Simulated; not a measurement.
# States layer by layer in Mg/Mo(100)

The density of states of Mg/Mo(100), projected onto the atoms of each layer (PBE, 6 × 6 k-points in the plane). Symbols along the top name the layers, the dashed line is the Fermi level. The brightest or darkest 1 % of values share one colour.

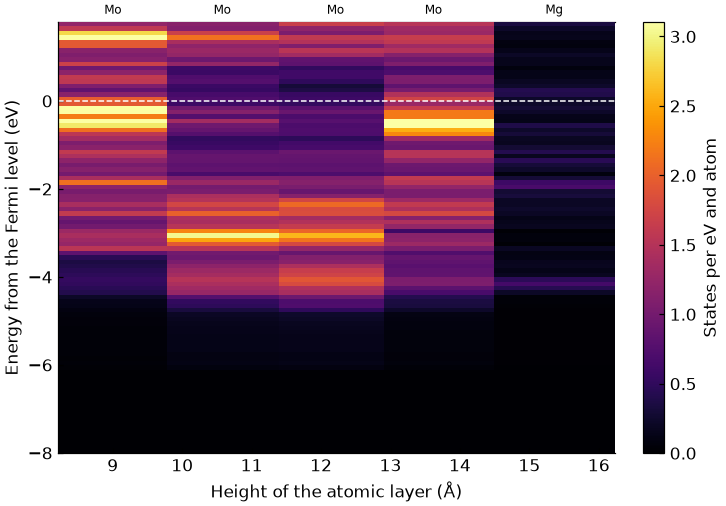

The filled Mg states in this window gather around −1.7 eV: 42 % of them lie within 0.75 eV of it. Within 1 eV of the Fermi level the Mo layer at 9.0 Å has the most states, 1.86 per eV and atom, and the Mg layer at 15.4 Å (one atom a cell, where full layers have four) the fewest, 0.22. There is one Mg atom to 39.7 Å² of surface. Mg sits on the upper face alone, in hollows; whether it would rather sit elsewhere isn't told here. The lower face is bare. Only some of the empty bands were computed, so the map stops below the last of them and may lack states near its top.

Measured cost: 3.7 min on 4 threads of Arm Neoverse V1, shared host (relaxation of atoms and DOS, PBE, MgMo16, 17 atoms, k-mesh 6×6×1, cutoff 420 eV).
